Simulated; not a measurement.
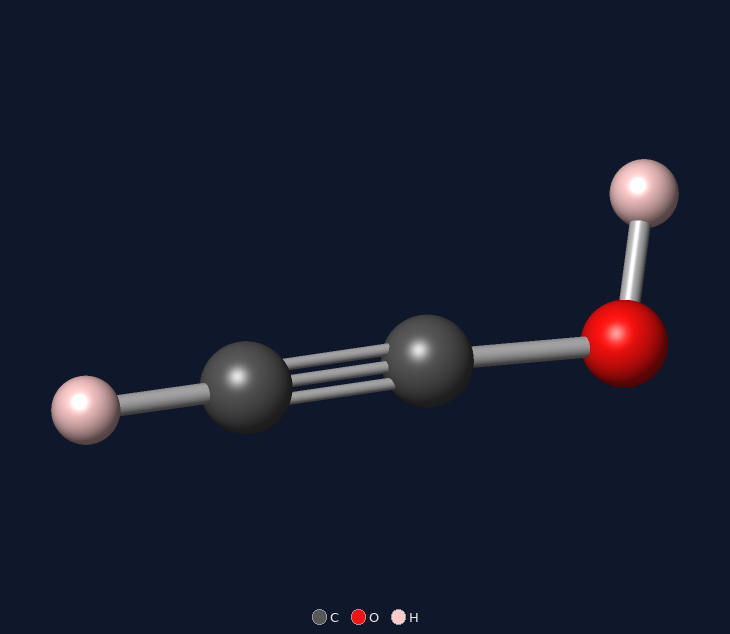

Figure made from data computed with an electronic-structure code.

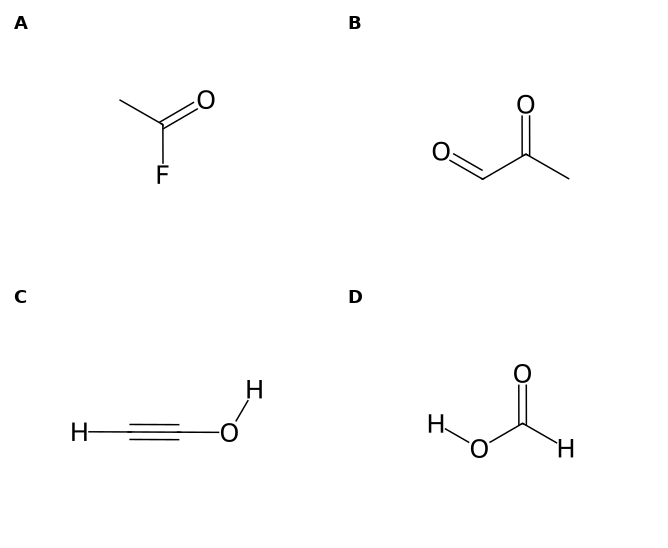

> The first picture shows one of the molecules drawn in the second. Which?

C, `C#CO`.

Run times: 4 timed runs behind this needed 1.4 to 11 s of wall time each, on 2 to 4 threads of various AMD EPYC, Arm Neoverse and Intel Xeon processors. Shared hosts; development build.
